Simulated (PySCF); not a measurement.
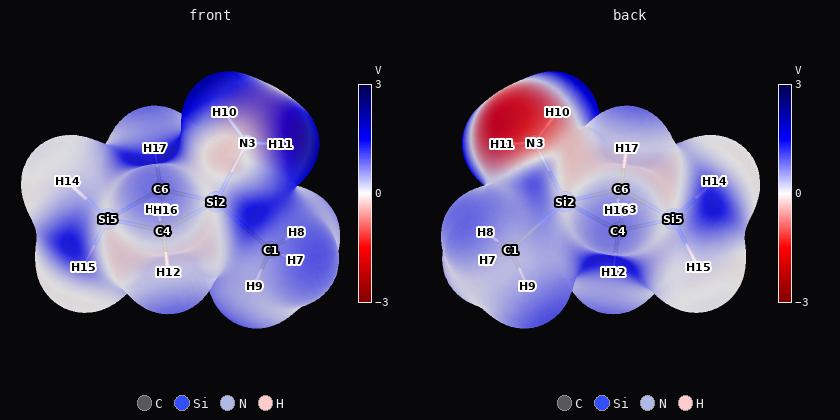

*C3H11NSi2 (SMILES C[Si]1(N)C[SiH2]C1). The molecular electrostatic potential painted on the density surface at 0.004 e/bohr³, seen from the front and from behind; red is negative and blue positive.*

Geometry: GFN2-xTB.

The calculation used PySCF, B3LYP/def2-SVPD, SCF density, gas phase.

```xyz
17

C    -1.7067   -1.3528   -0.3956
Si   -0.5539    0.0528    0.1390
N    -1.5194    1.1752    1.0342
C     0.6108    0.7154   -1.2489
Si    2.1737    0.2171   -0.2585
C     1.0211   -0.4249    1.1276
H    -2.4369   -1.0094   -1.1209
H    -2.2460   -1.7531    0.4555
H    -1.1468   -2.1631   -0.8487
H    -1.0729    1.9901    1.4216
H    -2.4345    1.4151    0.6899
H     0.5159    0.2285   -2.2158
H     0.5268    1.7837   -1.4349
H     3.0255    1.3476    0.1247
H     2.9891   -0.8182   -0.8993
H     1.1230   -1.4846    1.3434
H     1.1242    0.0927    2.0768
```

Question: Where is the surface potential most negative and most positive?

Answer: The most negative region (about −1.5 V) lies over N3, the most positive (about +2.1 V) over H10 and H11. N3 is a likely acceptor of a hydrogen bond.

Question: How polar is the molecule by this calculation?

Answer: Its dipole moment is 1.25 D.

Cost: the TDDFT B3LYP/def2-SVPD run behind this (17 atoms in its input) took 1.8 min (wall time) on one thread of Intel Xeon at 2.5 GHz, with a peak memory of 0.86 GiB. The host was shared with other jobs.
